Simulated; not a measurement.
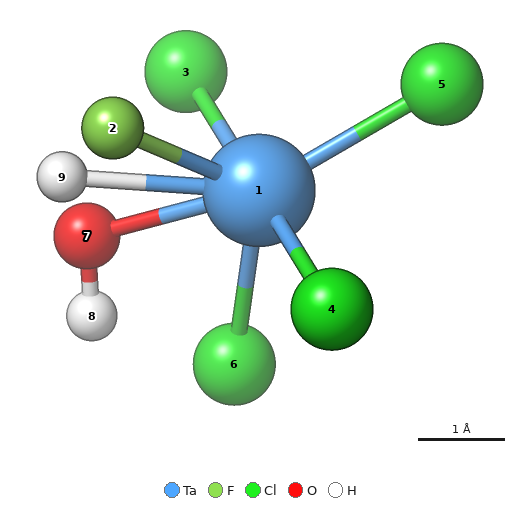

**Figure 1.** The input geometry (ball-and-stick view, seen at a tilt; atoms are numbered from 1 in the order of the input). Sticks mark near contacts. Bond lengths as drawn: Cl–Ta 2.47 Å, F–Ta 2.28 Å, H–O 1.01 Å, H–Ta 2.32 Å and O–Ta 2.32 Å.

Geometry relaxation of TaH2Cl4OF

TaH2Cl4OF, computed with RKS BHLYP-D4/def2-SVP.

The input holds or restrains some coordinates. It belongs to a series of runs on one base structure; here: pulled along the bonds that form and break, towards end A. Figures and captions count atoms from 1; the log counts them from 0 in places.

**Output**
```
The last accepted step is kept in [file] (removed where the run ends without a failure and the disk answers)
Engine: dft, x86_64-unknown-linux-gnu
Functional definition: BHLYP
  parameter a = 0.5
  exchange = (1 - a)*b88_x + a*exact_x
  correlation = lyp_c
1428 factors; integrals over basis functions are off by at most 3.3e-4 eV
mean field evaluation 1: about -56403.0472 eV, gradient 7.0e1 eV
mean field evaluation 2: about -56106.9569 eV, gradient 3.3e2 eV
mean field evaluation 4: about -56415.0312 eV, gradient 2.0e1 eV
mean field evaluation 8: about -56415.8116 eV, gradient 4.5e-1 eV
mean field evaluation 16: about -56415.9983 eV, gradient 2.2e-3 eV
mean field -56415.99825801 eV, -2073.2496958446 hartree, gradient 6.6e-5 eV, S^2 0.000000; 0 other end points of the search recorded, 0 dependent functions left out
the calculation of the forces begins
reference -56415.99847218 eV, -2073.2497037153 hartree; 50, 50 occupied and 92, 92 virtual orbitals, 1428 factors
relax step   1: F+E_penalty+E_count = -56416.46425021 eV  Δ(F+E_penalty+E_count) = +0.000e0 eV  max|allowed force component| = 4.763e0 eV/Å  E_restraint = 26.19608525 eV  max|allowed force component, restraints' pulls added| = 2.698e1 eV/Å  Δτ_max = 0.0000 Å  (38 SCF iters, accepted)
  distance Ta 0 - O 6 = 2.3200 Å
  distance H 8 - F 1 = 1.3532 Å
  distance Ta 0 - F 1 = 2.2800 Å
  distance H 8 - O 6 = 1.4853 Å
these checks for a lower state are left out or cut short: starts, cluster_reference, orbital_swaps, neighbouring_geometries, increment
1428 factors; integrals over basis functions are off by at most 4.6e-4 eV
mean field evaluation 32: about -56417.1438 eV, gradient 4.4e-5 eV
mean field -56417.14384738 eV, -2073.2917954777 hartree, gradient 4.4e-5 eV, S^2 0.000000; 0 other end points of the search recorded, 0 dependent functions left out
[... from here on the field's lines of each further geometry are left out, up to the last ...]
relax step   2: F+E_penalty+E_count = -56417.60882912 eV  Δ(F+E_penalty+E_count) = -1.145e0 eV  max|allowed force component| = 4.095e0 eV/Å  E_restraint = 11.46971337 eV  max|allowed force component, restraints' pulls added| = 2.081e1 eV/Å  Δτ_max = 0.1927 Å  (47 SCF iters, accepted)
relax step   3: F+E_penalty+E_count = -56419.07236762 eV  Δ(F+E_penalty+E_count) = -1.464e0 eV  max|allowed force component| = 3.990e0 eV/Å  E_restraint = 3.80776655 eV  max|allowed force component, restraints' pulls added| = 1.046e1 eV/Å  Δτ_max = 0.1948 Å  (45 SCF iters, accepted)
relax step   4: F+E_penalty+E_count = -56420.60324297 eV  Δ(F+E_penalty+E_count) = -1.531e0 eV  max|allowed force component| = 3.385e0 eV/Å  E_restraint = 0.59012526 eV  max|allowed force component, restraints' pulls added| = 6.384e0 eV/Å  Δτ_max = 0.1947 Å  (43 SCF iters, accepted)
relax step   5: F+E_penalty+E_count = -56421.83991562 eV  Δ(F+E_penalty+E_count) = -1.237e0 eV  max|allowed force component| = 2.056e0 eV/Å  E_restraint = 0.06364971 eV  max|allowed force component, restraints' pulls added| = 2.056e0 eV/Å  Δτ_max = 0.1947 Å  (40 SCF iters, accepted)
relax step   6: F+E_penalty+E_count = -56422.23605887 eV  Δ(F+E_penalty+E_count) = -3.961e-1 eV  max|allowed force component| = 1.482e0 eV/Å  E_restraint = 0.04066730 eV  max|allowed force component, restraints' pulls added| = 1.488e0 eV/Å  Δτ_max = 0.1953 Å  (40 SCF iters, accepted)
relax step   7: F+E_penalty+E_count = -56422.38526774 eV  Δ(F+E_penalty+E_count) = -1.492e-1 eV  max|allowed force component| = 1.849e0 eV/Å  E_restraint = 0.02801099 eV  max|allowed force component, restraints' pulls added| = 1.799e0 eV/Å  Δτ_max = 0.2000 Å  (34 SCF iters, accepted)
relax step   8: F+E_penalty+E_count = -56422.49550357 eV  Δ(F+E_penalty+E_count) = -1.102e-1 eV  max|allowed force component| = 1.838e0 eV/Å  E_restraint = 0.02677049 eV  max|allowed force component, restraints' pulls added| = 1.256e0 eV/Å  Δτ_max = 0.1973 Å  (35 SCF iters, accepted)
relax step   9: F+E_penalty+E_count = -56422.61475231 eV  Δ(F+E_penalty+E_count) = -1.192e-1 eV  max|allowed force component| = 1.380e0 eV/Å  E_restraint = 0.02820707 eV  max|allowed force component, restraints' pulls added| = 8.041e-1 eV/Å  Δτ_max = 0.2000 Å  (35 SCF iters, accepted)
relax step  10: F+E_penalty+E_count = -56422.69401002 eV  Δ(F+E_penalty+E_count) = -7.926e-2 eV  max|allowed force component| = 1.200e0 eV/Å  E_restraint = 0.02623526 eV  max|allowed force component, restraints' pulls added| = 6.423e-1 eV/Å  Δτ_max = 0.2000 Å  (35 SCF iters, accepted)
relax step  11: F+E_penalty+E_count = -56422.75704124 eV  Δ(F+E_penalty+E_count) = -6.303e-2 eV  max|allowed force component| = 9.839e-1 eV/Å  E_restraint = 0.02869572 eV  max|allowed force component, restraints' pulls added| = 3.456e-1 eV/Å  Δτ_max = 0.2000 Å  (36 SCF iters, accepted)
relax step  12: F+E_penalty+E_count = -56422.79649180 eV  Δ(F+E_penalty+E_count) = -3.945e-2 eV  max|allowed force component| = 9.852e-1 eV/Å  E_restraint = 0.02897118 eV  max|allowed force component, restraints' pulls added| = 2.231e-1 eV/Å  Δτ_max = 0.2000 Å  (35 SCF iters, accepted)
relax step  13: F+E_penalty+E_count = -56422.81040483 eV  Δ(F+E_penalty+E_count) = -1.391e-2 eV  max|allowed force component| = 1.056e0 eV/Å  E_restraint = 0.02940708 eV  max|allowed force component, restraints' pulls added| = 2.249e-1 eV/Å  Δτ_max = 0.1691 Å  (40 SCF iters, accepted)
the calculation of the forces begins
reference -56422.35049350 eV, -2073.4831361933 hartree; 50, 50 occupied and 92, 92 virtual orbitals, 1424 factors
relax step  14: F+E_penalty+E_count = -56422.81627870 eV  Δ(F+E_penalty+E_count) = -5.874e-3 eV  max|allowed force component| = 1.117e0 eV/Å  E_restraint = 0.03032470 eV  max|allowed force component, restraints' pulls added| = 9.009e-2 eV/Å  Δτ_max = 0.0761 Å  (36 SCF iters, accepted)
  distance Ta 0 - O 6 = 3.2009 Å
  distance H 8 - F 1 = 2.1263 Å
  distance Ta 0 - F 1 = 1.9063 Å
  distance H 8 - O 6 = 0.9775 Å
1424 factors; integrals over basis functions are off by at most 8.4e-4 eV
mean field evaluation 128: about -56422.1592 eV, gradient 9.1e-1 eV
```

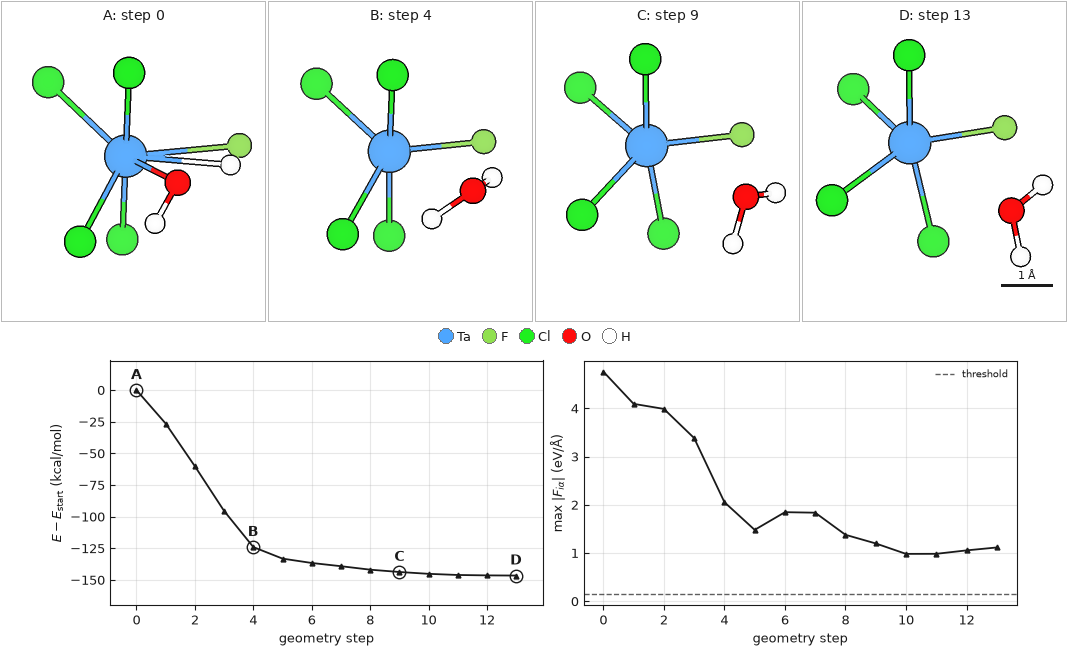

**Figure 2.** Frames of the restrained relaxation (ball-and-stick view, seen at an oblique angle) above the curves, on which the letters mark them (the first geometry is step 0 here and step 1 in the log).

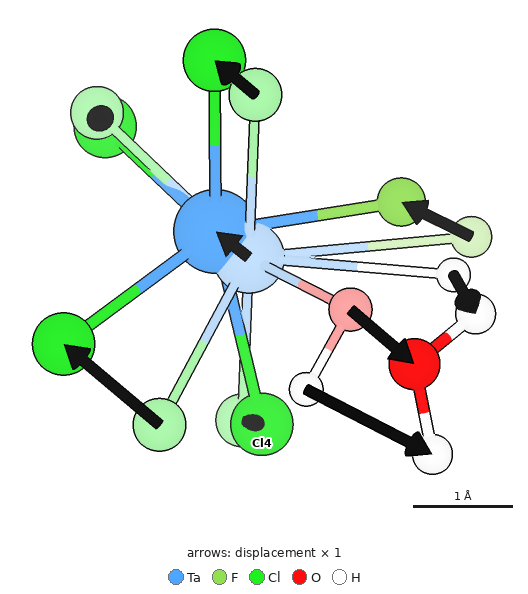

**Figure 3.** Start (faint) and end (solid) with the displacements as black arrows, at true length (ball-and-stick view, seen at an oblique angle). The two geometries are laid on each other by the best rigid fit. After 13 geometry steps the energy has fallen by 146.5 kcal/mol. The largest force component goes from 4.8 to 1.1 eV/Å. The largest move after the best rigid fit is that of H8, 1.53 Å. By element the largest moves are H 1.53 Å, Cl 1.30 Å, O 0.86 Å, F 0.81 Å, Ta 0.43 Å. Among the contacts that change: Ta1–O7 2.320 → 3.201 Å, Ta1–H9 2.315 → 3.160 Å, O7–H9 1.485 → 0.978 Å, Ta1–F2 2.280 → 1.906 Å. New bonds form: O7–H9 (1.49 → 0.98 Å). Bonds break: Ta1–H9 (2.32 → 3.16 Å), Ta1–O7 (2.32 → 3.20 Å). Among the angles that change: F2–Ta1–Cl6 120.0° → 140.3°, Cl3–Ta1–Cl4 180.0° → 164.8°, Cl5–Ta1–Cl6 120.0° → 107.5°. (Atoms are counted from 1 in the order of the input.)

```
mean field -56422.35027511 eV, -2073.4831281677 hartree, gradient 5.5e-5 eV, S^2 0.000000; 1 other end points of the search recorded, 0 dependent functions left out
the calculation of the forces begins
reference -56422.35049350 eV, -2073.4831361933 hartree; 50, 50 occupied and 92, 92 virtual orbitals, 1424 factors
Total energy: -56422.81649709 eV, -2073.5002615093 hartree
Atom 0 at    -0.292905     0.240653     0.132214 Å, force     0.968093    -0.480441     0.165468 eV/Å
Atom 1 at     1.598125     0.231428     0.372625 Å, force    -0.724421     0.157372    -0.105940 eV/Å
Atom 2 at    -0.402394     0.578034     2.420869 Å, force     0.002247     0.009527     0.033484 eV/Å
Atom 3 at     0.195347    -0.555467    -2.007246 Å, force    -0.004790    -0.010464     0.008801 eV/Å
Atom 4 at    -1.061093     2.269379    -0.498848 Å, force     0.016274    -0.010853     0.015521 eV/Å
Atom 5 at    -2.091979    -1.174194     0.241572 Å, force    -0.000202    -0.002097     0.001468 eV/Å
Atom 6 at     1.266871    -2.424648     0.974092 Å, force     0.462437     1.116962    -0.153597 eV/Å
Atom 7 at     1.406655    -3.010637     0.233245 Å, force    -0.015431    -0.052777    -0.061920 eV/Å
Atom 8 at     2.002174    -1.782647     0.921476 Å, force    -0.704208    -0.727229     0.096715 eV/Å
Dipole moment:     0.141439    -0.030659    -0.220459 e Å
```

**Trajectory as extended XYZ (Å, eV, eV/Å), 14 frames, from step=1 to step=14**
```
9
Properties=species:S:1:pos:R:3:forces:R:3 step=1 energy=-56416.46425
Ta    0.0000    0.0000    0.0000    0.1568  -2.4489   1.6896
F     2.2800    0.0000    0.0000   -3.8183  -2.0265   1.3899
Cl    0.0000    0.0000    2.4700   -0.7734   2.7310  -1.0371
Cl    0.0000    0.0000   -2.4700    0.2538  -0.0001   2.4155
Cl   -1.2350    2.1390    0.0000    1.2947  -2.4060   0.1325
Cl   -1.2350   -2.1390    0.0000   -3.5529   2.0459  -2.6947
O     0.7315   -1.8635    1.1725    4.7633   1.8427  -2.2191
H     0.1654   -2.6620    0.9237    2.6054   1.1963   0.2970
H     1.9139   -1.1026    0.6938   -0.9294  -0.9345   0.0264
9
Properties=species:S:1:pos:R:3:forces:R:3 step=2 energy=-56417.60883
Ta    0.0176    0.1183   -0.0703    1.6159  -3.0897   2.7420
F     2.1900    0.0798   -0.0488   -4.0951  -0.2607   0.3034
Cl   -0.0067    0.0295    2.4512   -0.6593   2.0326  -1.8213
Cl    0.0031    0.0009   -2.4484    0.1443   0.1120   1.6272
Cl   -1.2238    2.1185    0.0011    0.9533  -1.4984  -0.1266
Cl   -1.2594   -2.1075   -0.0242   -1.7035   2.4173  -1.6805
O     0.8848   -1.9659    1.2267    3.9302   2.7998  -2.0552
H     0.1940   -2.6529    0.9246    2.8815   1.3131  -0.1433
H     1.8212   -1.2489    0.7783   -3.0674  -3.8260   1.1542
9
Properties=species:S:1:pos:R:3:forces:R:3 step=3 energy=-56419.07237
Ta    0.0396    0.2025   -0.1086    2.0208  -3.4627   3.0564
F     2.1049    0.1726   -0.1035   -3.9901   0.3641  -0.0080
Cl   -0.0141    0.0484    2.4253   -0.5053   1.6319  -2.1572
Cl    0.0040    0.0031   -2.4348    0.0548   0.1329   1.0079
Cl   -1.2151    2.1087   -0.0028    0.5200  -0.5605  -0.2492
Cl   -1.2677   -2.0773   -0.0372   -0.8281   2.5164  -1.2604
O     0.9901   -2.0378    1.2725    2.1744   1.1601  -1.2253
H     0.2286   -2.6369    0.9199    3.1867   1.7944  -0.0069
H     1.7506   -1.4115    0.8592   -2.6333  -3.5765   0.8428
9
Properties=species:S:1:pos:R:3:forces:R:3 step=4 energy=-56420.60324
Ta    0.0376    0.2507   -0.1135    0.6872  -3.3853   2.4974
F     1.9734    0.2440   -0.1311   -2.3184   0.3697   0.0733
Cl   -0.0268    0.0902    2.3524   -0.2229   0.9898  -1.9780
Cl    0.0030    0.0075   -2.4126    0.0115   0.1476   0.4253
Cl   -1.2069    2.1128   -0.0149    0.0391   0.3035  -0.3074
Cl   -1.2713   -1.9960   -0.0646   -0.1021   2.4807  -0.8182
O     1.1043   -2.1792    1.3423   -0.1042  -0.9786   0.0891
H     0.2933   -2.6007    0.9186    2.7291   1.3914   0.3129
H     1.7142   -1.5574    0.9135   -0.7194  -1.3188  -0.2944
9
Properties=species:S:1:pos:R:3:forces:R:3 step=5 energy=-56421.83992
Ta   -0.0342    0.1989   -0.0741    0.4739  -1.1019   0.5597
F     1.8641    0.2472   -0.1030   -1.2565   0.0603   0.1309
Cl   -0.0425    0.1472    2.2508   -0.0872   0.3506  -0.2572
Cl   -0.0019    0.0144   -2.3808    0.0868   0.1968  -0.0891
Cl   -1.2055    2.1275   -0.0424   -0.0884   0.2270  -0.2995
Cl   -1.2733   -1.8332   -0.1103   -0.3045   1.0441  -0.2205
O     1.2197   -2.3301    1.3850   -0.1913  -0.0462  -0.7124
H     0.3710   -2.5732    0.9379    2.0562   0.5902   0.5812
H     1.7234   -1.6267    0.9269   -0.6891  -1.3210   0.3071
9
Properties=species:S:1:pos:R:3:forces:R:3 step=6 energy=-56422.23606
Ta   -0.1043    0.1745   -0.0461    0.7140   0.1541   0.0940
F     1.7917    0.1938   -0.0245   -1.0086  -0.0459  -0.0150
Cl   -0.0992    0.2141    2.2586   -0.1149   0.2676   0.0583
Cl    0.0266    0.0739   -2.3737    0.1205  -0.0032   0.0685
Cl   -1.2277    2.1492   -0.1423   -0.0100  -0.0313  -0.0652
Cl   -1.4111   -1.7234   -0.0870   -0.2447   0.1539  -0.0520
O     1.2964   -2.3542    1.4269    0.1404   0.7391  -1.4819
H     0.4981   -2.5968    0.9178    1.2479   0.1048   0.5041
H     1.8504   -1.7591    0.8602   -0.8447  -1.3392   0.8893
9
Properties=species:S:1:pos:R:3:forces:R:3 step=7 energy=-56422.38527
Ta   -0.1416    0.2045   -0.0207    0.8575  -0.3789   0.3778
F     1.7529    0.1165    0.0630   -1.0118   0.2650  -0.2056
Cl   -0.1834    0.3077    2.2838   -0.0936   0.2261   0.0254
Cl    0.0641    0.0546   -2.3390    0.1248   0.0037   0.0086
Cl   -1.2633    2.1739   -0.1947    0.0094   0.0593  -0.0584
Cl   -1.4968   -1.6590   -0.0470   -0.1009   0.1975  -0.0219
O     1.3232   -2.3014    1.4078    0.4670   0.5896  -1.8486
H     0.5894   -2.6346    0.8600    0.9759   0.0618   0.4966
H     1.9762   -1.8903    0.7767   -1.2283  -1.0241   1.2261
9
Properties=species:S:1:pos:R:3:forces:R:3 step=8 energy=-56422.49550
Ta   -0.1590    0.2140    0.0001    0.9224  -0.4126   0.2459
F     1.7362    0.1150    0.0693   -0.9636   0.2719  -0.0659
Cl   -0.2175    0.3871    2.2976   -0.0213   0.1396   0.0804
Cl    0.0902    0.0479   -2.3154    0.0655   0.0047  -0.0289
Cl   -1.2604    2.1934   -0.2135   -0.0008   0.0498  -0.0815
Cl   -1.5418   -1.6182   -0.0298   -0.1126   0.1401   0.0214
O     1.3196   -2.2818    1.3882   -0.3163  -0.0683  -1.8381
H     0.6916   -2.8012    0.8337    1.1567   0.6094   0.8138
H     1.9619   -1.8843    0.7599   -0.7301  -0.7346   0.8529
9
Properties=species:S:1:pos:R:3:forces:R:3 step=9 energy=-56422.61475
Ta   -0.1877    0.2167    0.0301    0.8538  -0.2997   0.2707
F     1.7073    0.1343    0.1359   -0.8762   0.2342  -0.0494
Cl   -0.2704    0.4610    2.3256    0.0215   0.0585   0.0256
Cl    0.1346   -0.0243   -2.2709    0.0445  -0.0559  -0.0303
Cl   -1.2474    2.2049   -0.2745    0.0253   0.0355  -0.0453
Cl   -1.6842   -1.5168    0.0197   -0.0068   0.0532   0.0387
O     1.3311   -2.3052    1.3234    0.0584   0.2968  -1.3796
H     0.8350   -2.9155    0.7538    0.5960   0.3674   0.4378
H     2.0025   -1.8831    0.7468   -0.7164  -0.6900   0.7319
9
Properties=species:S:1:pos:R:3:forces:R:3 step=10 energy=-56422.69401
Ta   -0.2166    0.2343    0.0618    0.9214  -0.3857   0.3007
F     1.6790    0.1760    0.2128   -0.8659   0.2171  -0.0626
Cl   -0.3157    0.5182    2.3547    0.0166   0.0327   0.0066
Cl    0.1743   -0.1424   -2.2094    0.0292  -0.0581  -0.0437
Cl   -1.2178    2.2325   -0.3375    0.0290   0.0094  -0.0234
Cl   -1.7778   -1.4405    0.0826   -0.0062   0.0640   0.0372
O     1.3135   -2.3304    1.2402    0.2408   0.4936  -1.2003
H     0.9728   -3.0168    0.6502    0.3699   0.3576   0.3373
H     2.0090   -1.8589    0.7346   -0.7348  -0.7307   0.6482
9
Properties=species:S:1:pos:R:3:forces:R:3 step=11 energy=-56422.75704
Ta   -0.2434    0.2441    0.1034    0.9839  -0.4433   0.2714
F     1.6481    0.2051    0.3058   -0.8287   0.2078  -0.0728
Cl   -0.3806    0.6080    2.3864    0.0268  -0.0077  -0.0149
Cl    0.2098   -0.2734   -2.1301    0.0090  -0.0566  -0.0119
Cl   -1.1736    2.2468   -0.4128    0.0057  -0.0035  -0.0086
Cl   -1.8515   -1.3832    0.1695   -0.0245   0.0751   0.0210
O     1.2966   -2.3706    1.1331    0.4121   0.8139  -0.8548
H     1.0932   -3.0618    0.4970    0.1856   0.1855   0.1706
H     2.0223   -1.8432    0.7378   -0.7699  -0.7713   0.5000
9
Properties=species:S:1:pos:R:3:forces:R:3 step=12 energy=-56422.79649
Ta   -0.2660    0.2496    0.1305    0.9852  -0.4498   0.1790
F     1.6223    0.2250    0.3729   -0.7809   0.1674  -0.0926
Cl   -0.4202    0.6572    2.4048    0.0305  -0.0168   0.0285
Cl    0.2267   -0.3969   -2.0632   -0.0105  -0.0270   0.0400
Cl   -1.1347    2.2544   -0.4660    0.0144  -0.0112  -0.0116
Cl   -1.9477   -1.2964    0.2299   -0.0303   0.0220   0.0033
O     1.2760   -2.4053    1.0360    0.5473   0.9792  -0.6161
H     1.2425   -3.0925    0.3675    0.0567   0.1461   0.1214
H     2.0219   -1.8232    0.7775   -0.8125  -0.8098   0.3482
9
Properties=species:S:1:pos:R:3:forces:R:3 step=13 energy=-56422.81040
Ta   -0.2927    0.2584    0.1288    0.9885  -0.6192   0.4689
F     1.5956    0.2432    0.3914   -0.7766   0.1959  -0.1603
Cl   -0.4189    0.5805    2.4345    0.0089   0.0118  -0.2152
Cl    0.2051   -0.5463   -2.0031    0.0033   0.0243   0.0065
Cl   -1.0712    2.2812   -0.5063    0.0153   0.0016   0.0201
Cl   -2.0714   -1.1855    0.2407    0.0153   0.0560  -0.0133
O     1.2703   -2.4074    0.9647    0.4733   1.0565  -0.2024
H     1.3856   -3.0655    0.2815    0.0114   0.0269  -0.0300
H     2.0185   -1.7868    0.8577   -0.7394  -0.7538   0.1258
9
Properties=species:S:1:pos:R:3:forces:R:3 step=14 energy=-56422.81628
Ta   -0.2929    0.2407    0.1322    0.9681  -0.4804   0.1655
F     1.5981    0.2314    0.3726   -0.7244   0.1574  -0.1059
Cl   -0.4024    0.5780    2.4209    0.0022   0.0095   0.0335
Cl    0.1953   -0.5555   -2.0072   -0.0048  -0.0105   0.0088
Cl   -1.0611    2.2694   -0.4988    0.0163  -0.0109   0.0155
Cl   -2.0920   -1.1742    0.2416   -0.0002  -0.0021   0.0015
O     1.2669   -2.4246    0.9741    0.4624   1.1170  -0.1536
H     1.4067   -3.0106    0.2332   -0.0154  -0.0528  -0.0619
H     2.0022   -1.7826    0.9215   -0.7042  -0.7272   0.0967
```

The run was set up as follows.

**The input**
```yaml
crystal:
  periodic: [false, false, false]
  atoms:
    - { symbol: Ta, position_ang: [0.0, 0.0, 0.0] }
    - { symbol: F, position_ang: [2.28, 0.0, 0.0] }
    - { symbol: Cl, position_ang: [0.0, 0.0, 2.47] }
    - { symbol: Cl, position_ang: [0.0, 0.0, -2.47] }
    - { symbol: Cl, position_ang: [-1.235, 2.139, 0.0] }
    - { symbol: Cl, position_ang: [-1.235, -2.139, 0.0] }
    - { symbol: O, position_ang: [0.7315, -1.8635, 1.1725] }
    - { symbol: H, position_ang: [0.1654, -2.662, 0.9237] }
    - { symbol: H, position_ang: [1.9139, -1.1026, 0.6938] }
basis:
  gaussian: { orbitals: def2-SVP }
hamiltonian:
  xc: { name: BHLYP }
  dispersion: d4
relax:
  f_tol: 0.15
  max_steps: 25
  restrain:
    - { distance: [0, 6], at: 3.22, k: 30.0 }
    - { distance: [8, 1], at: 2.12, k: 30.0 }
    - { distance: [0, 1], at: 1.93, k: 30.0 }
    - { distance: [8, 6], at: 1.01, k: 30.0 }
```

Launched with:
```bash
dft run input.yaml --threads 4 --pin off --max-ram 5120MiB --backend cpu --events-out ev --progress --plain --runs-dir out
```

**Results in brief**

```json
{"quantity": "outcome", "value": "converged under the restraints of the input"}
{"quantity": "total energy", "value": "−56422.8165 eV"}
{"quantity": "mean-field energy", "value": "−56422.3505 eV"}
{"quantity": "largest force (length of the vector) at the end, held atoms and coordinates included", "value": "1.219 eV/Å"}
{"quantity": "hardware", "value": "4 threads of INTEL XEON PLATINUM @ 2.30GHz (Emerald Rapids), 24 GiB of memory available, shared host"}
{"quantity": "wall time", "value": "36 s (CPU time 2.2 min)"}
{"quantity": "peak memory", "value": "0.51 GiB"}
```
